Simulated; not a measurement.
# Geometry relaxation, with input and output: Si2H4F2

Si2H4F2, SMILES F[SiH2][SiH2]F, computed with MP2/6-31G*, RHF.

The geometry comes from this level: PBE0-D4/def2-TZVP. Figures and captions count atoms from 1; the log counts them from 0 in places.

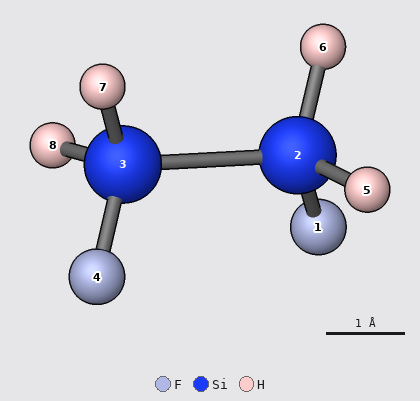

**Figure 1.** The starting structure (ball-and-stick view, seen at a tilt; atoms are numbered from 1 in the order of the input).

## Summary

| quantity | value |
| --- | --- |
| outcome | converged |
| total energy | −779.645329 hartree |
| SCF energy | −779.144652 hartree |
| MP2 energy | −779.645329 hartree |
| correlation energy | −0.500676 hartree |
| basis functions | 76 |
| largest force | 0.001 eV/Å |
| SCF solution under orbital rotations | stable |
| HOMO of the SCF reference | −11.43 eV |
| LUMO of the SCF reference | 2.60 eV |
| hardware | 1 thread of Intel Xeon (Granite Rapids), 16 GiB of memory available, shared host |
| wall time | 9.3 s |
| peak memory | 0.17 GiB |

## Input file
```yaml
crystal:
  periodic: [false, false, false]
  atoms:
    - {symbol: F, position_ang: [-1.934800, 1.205800, -0.274500]}
    - {symbol: Si, position_ang: [-0.357800, 1.128100, 0.012400]}
    - {symbol: Si, position_ang: [0.358600, -1.109600, 0.044100]}
    - {symbol: F, position_ang: [0.281000, -1.742000, -1.428800]}
    - {symbol: H, position_ang: [0.340100, 1.914200, -1.037000]}
    - {symbol: H, position_ang: [-0.099800, 1.743700, 1.341600]}
    - {symbol: H, position_ang: [1.774800, -1.164000, 0.495400]}
    - {symbol: H, position_ang: [-0.477100, -1.941900, 0.946800]}
basis:
  gaussian:
    orbitals: "6-31G*"
correlation:
  method: mp2
relax:
  f_tol: 0.002
output: {orbitals: {seedname: orbitals}}
```

Run as:
```bash
dft run run.yaml --threads 1 --pin off --max-ram 3480MiB --events-out events.jsonl --progress --plain --runs-dir runs
```

## Output
```
The last accepted step is kept in runs//last_step.txt (removed where the run ends without a failure and the disk answers)
Functional definition: HF
  name "HF"
  exchange = exact_x
  correlation = 0
these checks for a lower state are left out or cut short: cluster_reference
753 factors; integrals over basis functions are off by at most 6.5e-4 eV
mean field evaluation 1: about -21198.9723 eV, gradient 3.4e1 eV
mean field evaluation 2: about -21199.0328 eV, gradient 3.4e1 eV
mean field evaluation 4: about -21201.6008 eV, gradient 2.3e0 eV
mean field evaluation 8: about -21201.6290 eV, gradient 6.2e-2 eV
mean field -21201.62904910 eV, -779.1454965740 hartree, gradient 2.0e-6 eV, S^2 0.000000; 0 other end points of the search recorded, 0 dependent functions left out
12 core orbitals not correlated: weight in the atoms' cores, before any rotation towards them, 1.000 or more for the frozen orbitals, at most 0.000 for the correlated occupied ones
reference -21201.62904910 eV, -779.1454965740 hartree; 13, 13 occupied and 51, 51 virtual orbitals, 753 factors
second order -13.58119619 eV of doubles, -0.00000000 eV of singles
the calculation of the forces begins
relax step   1: F+E_penalty+E_count = -21215.21024529 eV  Δ(F+E_penalty+E_count) = +0.000e0 eV  max|allowed force component| = 7.889e-1 eV/Å  Δτ_max = 0.0000 Å  (41 SCF iters, accepted)
these checks for a lower state are left out or cut short: starts, cluster_reference, orbital_swaps, neighbouring_geometries, increment
753 factors; integrals over basis functions are off by at most 6.5e-4 eV
mean field evaluation 16: about -21201.5358 eV, gradient 4.4e-3 eV
mean field -21201.62188459 eV, -779.1452332832 hartree, gradient 2.1e-6 eV, S^2 0.000000; 0 other end points of the search recorded, 0 dependent functions left out
12 core orbitals not correlated: weight in the atoms' cores, before any rotation towards them, 1.000 or more for the frozen orbitals, at most 0.000 for the correlated occupied ones
reference -21201.62188459 eV, -779.1452332832 hartree; 13, 13 occupied and 51, 51 virtual orbitals, 753 factors
second order -13.60264991 eV of doubles, -0.00000000 eV of singles
the calculation of the forces begins
relax step   2: F+E_penalty+E_count = -21215.22453450 eV  Δ(F+E_penalty+E_count) = -1.429e-2 eV  max|allowed force component| = 4.478e-1 eV/Å  Δτ_max = 0.0237 Å  (39 SCF iters, accepted)
these checks for a lower state are left out or cut short: starts, cluster_reference, orbital_swaps, neighbouring_geometries, increment
753 factors; integrals over basis functions are off by at most 6.5e-4 eV
mean field -21201.60399694 eV, -779.1445759241 hartree, gradient 2.0e-6 eV, S^2 0.000000; 0 other end points of the search recorded, 0 dependent functions left out
12 core orbitals not correlated: weight in the atoms' cores, before any rotation towards them, 1.000 or more for the frozen orbitals, at most 0.000 for the correlated occupied ones
reference -21201.60399694 eV, -779.1445759241 hartree; 13, 13 occupied and 51, 51 virtual orbitals, 753 factors
second order -13.62487636 eV of doubles, -0.00000000 eV of singles
the calculation of the forces begins
mean field evaluation 32: about -21201.6040 eV, gradient 2.0e-6 eV
relax step   3: F+E_penalty+E_count = -21215.22887330 eV  Δ(F+E_penalty+E_count) = -4.339e-3 eV  max|allowed force component| = 7.167e-2 eV/Å  Δτ_max = 0.0285 Å  (39 SCF iters, accepted)
these checks for a lower state are left out or cut short: starts, cluster_reference, orbital_swaps, neighbouring_geometries, increment
753 factors; integrals over basis functions are off by at most 6.5e-4 eV
mean field -21201.60500492 eV, -779.1446129667 hartree, gradient 2.8e-6 eV, S^2 0.000000; 0 other end points of the search recorded, 0 dependent functions left out
12 core orbitals not correlated: weight in the atoms' cores, before any rotation towards them, 1.000 or more for the frozen orbitals, at most 0.000 for the correlated occupied ones
reference -21201.60500492 eV, -779.1446129667 hartree; 13, 13 occupied and 51, 51 virtual orbitals, 753 factors
second order -13.62509689 eV of doubles, -0.00000000 eV of singles
the calculation of the forces begins
relax step   4: F+E_penalty+E_count = -21215.23010180 eV  Δ(F+E_penalty+E_count) = -1.229e-3 eV  max|allowed force component| = 3.078e-2 eV/Å  Δτ_max = 0.0142 Å  (31 SCF iters, accepted)
these checks for a lower state are left out or cut short: starts, cluster_reference, orbital_swaps, neighbouring_geometries, increment
753 factors; integrals over basis functions are off by at most 6.5e-4 eV
mean field -21201.60608904 eV, -779.1446528073 hartree, gradient 9.3e-7 eV, S^2 0.000000; 0 other end points of the search recorded, 0 dependent functions left out
12 core orbitals not correlated: weight in the atoms' cores, before any rotation towards them, 1.000 or more for the frozen orbitals, at most 0.000 for the correlated occupied ones
reference -21201.60608904 eV, -779.1446528073 hartree; 13, 13 occupied and 51, 51 virtual orbitals, 753 factors
second order -13.62407380 eV of doubles, -0.00000000 eV of singles
the calculation of the forces begins
relax step   5: F+E_penalty+E_count = -21215.23016284 eV  Δ(F+E_penalty+E_count) = -6.104e-5 eV  max|allowed force component| = 8.836e-3 eV/Å  Δτ_max = 0.0029 Å  (30 SCF iters, accepted)
these checks for a lower state are left out or cut short: starts, cluster_reference, orbital_swaps, neighbouring_geometries, increment
753 factors; integrals over basis functions are off by at most 6.5e-4 eV
mean field -21201.60607235 eV, -779.1446521942 hartree, gradient 1.1e-6 eV, S^2 0.000000; 0 other end points of the search recorded, 0 dependent functions left out
12 core orbitals not correlated: weight in the atoms' cores, before any rotation towards them, 1.000 or more for the frozen orbitals, at most 0.000 for the correlated occupied ones
reference -21201.60607235 eV, -779.1446521942 hartree; 13, 13 occupied and 51, 51 virtual orbitals, 753 factors
second order -13.62409880 eV of doubles, -0.00000000 eV of singles
the calculation of the forces begins
relax step   6: F+E_penalty+E_count = -21215.23017115 eV  Δ(F+E_penalty+E_count) = -8.312e-6 eV  max|allowed force component| = 7.432e-4 eV/Å  Δτ_max = 0.0025 Å  (31 SCF iters, accepted)
these checks for a lower state are left out or cut short: cluster_reference
753 factors; integrals over basis functions are off by at most 6.5e-4 eV
mean field evaluation 64: about -21201.6039 eV, gradient 3.4e-1 eV
```

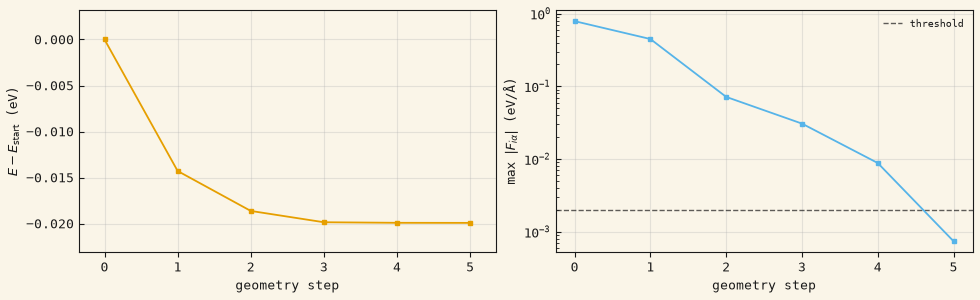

**Figure 2.** Progress of the relaxation, step by step (the first geometry is step 0 here and step 1 in the log).

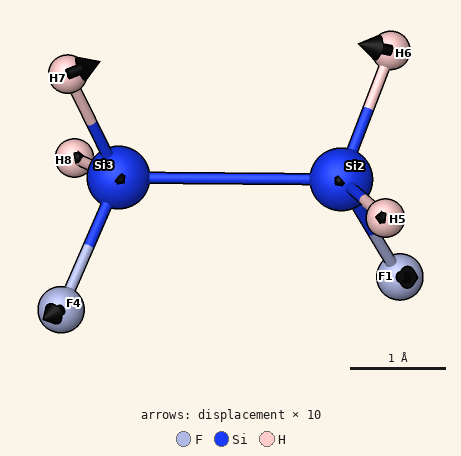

**Figure 3.** The starting structure with the displacements as black arrows, magnified 10 times (ball-and-stick view, seen at a tilt). The two geometries are laid on each other by the best rigid fit. The largest moves after the best rigid fit, 0.039 Å, are those of H6 and H7. By element the largest moves are H 0.039 Å, F 0.030 Å, Si 0.009 Å. Among the contacts that change: F1–Si2 1.605 → 1.626 Å, Si2–Si3 2.350 → 2.336 Å. After 5 geometry steps the energy has fallen by 0.020 eV. The largest force component goes from 0.79 to 0.00074 eV/Å. (Atoms are counted from 1 in the order of the input.)

```
mean field -21201.60607235 eV, -779.1446521942 hartree, gradient 1.1e-6 eV, S^2 0.000000; 1 other end points of the search recorded, 0 dependent functions left out
12 core orbitals not correlated: weight in the atoms' cores, before any rotation towards them, 1.000 or more for the frozen orbitals, at most 0.000 for the correlated occupied ones
reference -21201.60607235 eV, -779.1446521942 hartree; 13, 13 occupied and 51, 51 virtual orbitals, 753 factors
second order -13.62409880 eV of doubles, -0.00000000 eV of singles
the calculation of the forces begins
Total energy: -21215.23017115 eV, -779.6453285904 hartree
Atom 0 at    -1.960131     1.217201    -0.262665 Å, force     0.000223    -0.000428    -0.000480 eV/Å
Atom 1 at    -0.359283     1.120435     0.007387 Å, force    -0.000180    -0.000692     0.000313 eV/Å
Atom 2 at     0.351755    -1.104746     0.040181 Å, force     0.000108     0.000675    -0.000391 eV/Å
Atom 3 at     0.298357    -1.756043    -1.449103 Å, force    -0.000609     0.000298     0.000073 eV/Å
Atom 4 at     0.345832     1.904333    -1.037075 Å, force    -0.000349    -0.000060    -0.000410 eV/Å
Atom 5 at    -0.071374     1.716855     1.338325 Å, force     0.000689     0.000261     0.000507 eV/Å
Atom 6 at     1.760623    -1.132383     0.513815 Å, force     0.000484     0.000131     0.000743 eV/Å
Atom 7 at    -0.480779    -1.931351     0.949135 Å, force    -0.000365    -0.000186    -0.000356 eV/Å
Dipole moment:     0.270485     0.090670     0.287667 e Å
Checks for a lower state left out: cluster_reference
```

## Trajectory as extended XYZ (Å, eV, eV/Å), 6 frames, from step=1 to step=6
```
8
Properties=species:S:1:pos:R:3:forces:R:3 step=1 energy=-21215.21024
F    -1.9348    1.2058   -0.2745   -0.7889   0.0185  -0.1335
Si   -0.3578    1.1281    0.0124    0.7295  -0.1195   0.1302
Si    0.3586   -1.1096    0.0441    0.0096   0.3671   0.6524
F     0.2810   -1.7420   -1.4288   -0.0355  -0.2943  -0.7421
H     0.3401    1.9142   -1.0370    0.0440  -0.0210   0.0321
H    -0.0998    1.7437    1.3416    0.0456  -0.0185  -0.0130
H     1.7748   -1.1640    0.4954   -0.0225   0.0262   0.0375
H    -0.4771   -1.9419    0.9468    0.0183   0.0414   0.0364
8
Properties=species:S:1:pos:R:3:forces:R:3 step=2 energy=-21215.22453
F    -1.9507    1.2110   -0.2692   -0.4150   0.0191  -0.0668
Si   -0.3637    1.1196    0.0118    0.4478  -0.0080   0.0331
Si    0.3562   -1.1039    0.0358   -0.0197   0.1516   0.4213
F     0.2892   -1.7496   -1.4422   -0.0126  -0.1623  -0.3873
H     0.3498    1.8984   -1.0319   -0.0092   0.0140   0.0096
H    -0.0850    1.7252    1.3411    0.0022  -0.0163  -0.0029
H     1.7673   -1.1431    0.5035   -0.0079   0.0144  -0.0031
H    -0.4781   -1.9232    0.9510    0.0142  -0.0125  -0.0039
8
Properties=species:S:1:pos:R:3:forces:R:3 step=3 energy=-21215.22887
F    -1.9590    1.2125   -0.2636   -0.0001   0.0298  -0.0177
Si   -0.3568    1.1197    0.0002   -0.0298   0.0024   0.0712
Si    0.3444   -1.1056    0.0422    0.0717   0.0112  -0.0262
F     0.2959   -1.7519   -1.4495   -0.0080  -0.0322   0.0092
H     0.3493    1.9144   -1.0363   -0.0154  -0.0314  -0.0078
H    -0.0647    1.7064    1.3348   -0.0074   0.0156  -0.0015
H     1.7534   -1.1221    0.5168    0.0041  -0.0168  -0.0022
H    -0.4774   -1.9391    0.9556   -0.0150   0.0215  -0.0250
8
Properties=species:S:1:pos:R:3:forces:R:3 step=4 energy=-21215.23010
F    -1.9597    1.2209   -0.2661    0.0126  -0.0108   0.0048
Si   -0.3593    1.1203    0.0076   -0.0178   0.0250  -0.0094
Si    0.3519   -1.1046    0.0401    0.0004  -0.0308  -0.0090
F     0.2962   -1.7603   -1.4476   -0.0001   0.0149   0.0085
H     0.3467    1.9064   -1.0353    0.0031  -0.0087   0.0078
H    -0.0743    1.7154    1.3401    0.0036  -0.0053  -0.0045
H     1.7622   -1.1314    0.5106   -0.0062   0.0044   0.0017
H    -0.4786   -1.9323    0.9506    0.0044   0.0112   0.0002
8
Properties=species:S:1:pos:R:3:forces:R:3 step=5 energy=-21215.23016
F    -1.9600    1.2186   -0.2644   -0.0008  -0.0004  -0.0001
Si   -0.3596    1.1205    0.0072    0.0018  -0.0088   0.0012
Si    0.3516   -1.1050    0.0399   -0.0016   0.0088  -0.0010
F     0.2971   -1.7578   -1.4486   -0.0001   0.0001  -0.0009
H     0.3470    1.9047   -1.0359    0.0005   0.0020  -0.0007
H    -0.0725    1.7148    1.3393    0.0004   0.0022  -0.0006
H     1.7611   -1.1306    0.5121    0.0000  -0.0020   0.0010
H    -0.4797   -1.9310    0.9504   -0.0002  -0.0018   0.0011
8
Properties=species:S:1:pos:R:3:forces:R:3 step=6 energy=-21215.23017
F    -1.9601    1.2172   -0.2627    0.0002  -0.0004  -0.0005
Si   -0.3593    1.1204    0.0074   -0.0002  -0.0007   0.0003
Si    0.3518   -1.1047    0.0402    0.0001   0.0007  -0.0004
F     0.2984   -1.7560   -1.4491   -0.0006   0.0003   0.0001
H     0.3458    1.9043   -1.0371   -0.0003  -0.0001  -0.0004
H    -0.0714    1.7169    1.3383    0.0007   0.0003   0.0005
H     1.7606   -1.1324    0.5138    0.0005   0.0001   0.0007
H    -0.4808   -1.9314    0.9491   -0.0004  -0.0002  -0.0004
```

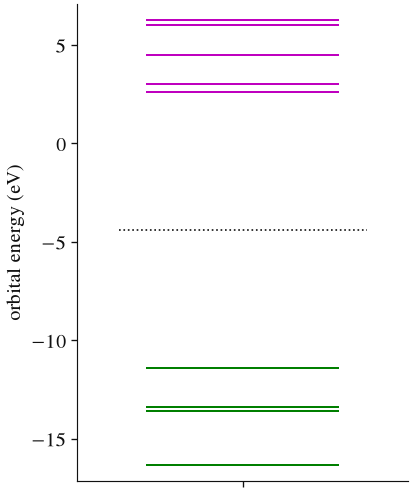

**Figure 4.** Orbital energies near the frontier (SCF reference); the dotted line parts filled from empty levels, and levels within 0.02 eV of each other stand side by side. Highest filled −11.43 eV, lowest empty 2.60 eV, 14.03 eV apart.
